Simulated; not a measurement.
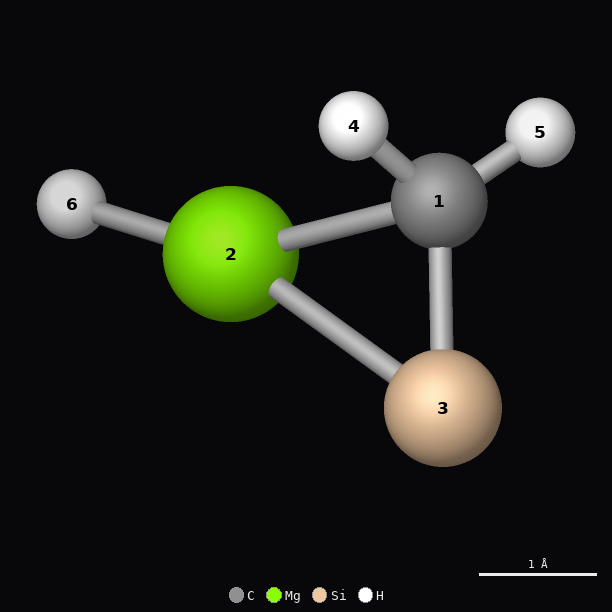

Numbered structure. The species is neutral and a spin doublet. The geometry was computed by an optimisation with PBE0-D4/def2-TZVP. No frequency run is at hand to confirm it as a minimum.

Which atoms are bonded, and how long are the bonds?

| bond | length (Å) |
| --- | --- |
| C1–Mg2 | 2.239 |
| C1–Si3 | 1.786 |
| C1–H4 | 1.103 |
| C1–H5 | 1.092 |
| Mg2–Si3 | 2.654 |
| Mg2–H6 | 1.697 |

The PBE0-D4/def2-TZVP run behind this (6 atoms in its input) needed 25 s of wall time on 2 threads of Arm Neoverse V1. The host was shared with other jobs. The program was a development build.
